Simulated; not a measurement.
**Abstraction of F: C2H7FSi + SiH2(CH3)(SiH2) → C2H7Si + CH7FSi2**

Gas-phase species: C2H7FSi `CC[SiH2]F`, singlet; SiH2(CH3)(SiH2), doublet; C2H7Si `CC[SiH2]`, doublet; CH7FSi2 `C[SiH2][SiH2]F`, singlet. A radical takes F: the energy is the difference in strength between two Si–F bonds in different surroundings.

Shapes, held fixed at every level: PBE0-D4/def2-TZVP. Flexible molecules stand in one conformer, not always the lowest. Programs: an electronic-structure code. The zero-point and thermal change to 298 K, harmonic and unscaled (PBE0-D4/def2-TZVP), is -0.1 kJ/mol.

```
               level                    kind  ΔH(298 K) (kJ/mol)  less CCSD(T)/def2-SVP
        MP2/def2-SVP     perturbation theory               +36.2                   +0.2
      MP2/def2-TZVPP     perturbation theory               +34.8                   -1.2
   PBE-D4/def2-TZVPP                     GGA               +31.1                   -4.9
r2SCAN-D4/def2-TZVPP                meta-GGA               +35.2                   -0.8
  wB97M-V/def2-TZVPP  range-separated hybrid               +36.0                    0.0
  wB97X-V/def2-TZVPP  range-separated hybrid               +33.3                   -2.7
   B2PLYP/def2-TZVPP           double hybrid               +33.3                   -2.7
    CCSD(T)/def2-SVP   coupled cluster or CI               +36.0                    0.0
```

The highest level, CCSD(T)/def2-SVP, gives ΔH(298 K) = +36.0 kJ/mol; the levels span +31.1 to +36.2. The column of differences is taken from that level and isn't an error. No measured value is set beside it here. Open shells run unrestricted.

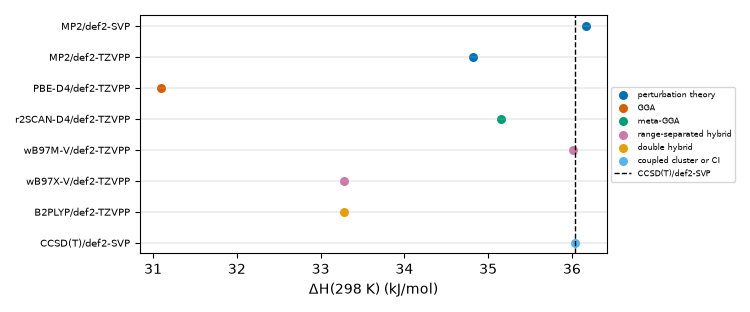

The values of the table, level by level.

Run times: 32 timed runs behind this (inputs of 10 to 11 atoms) took 2.1 s to 1.7 min of wall time each (median 6.5 s), on 2 to 4 threads of various AMD EPYC and Arm Neoverse processors (where recorded), plus one NVIDIA H100 GPU for 2 of the runs. Some hosts and some GPUs were shared, so the times are rough. The program was a development build.
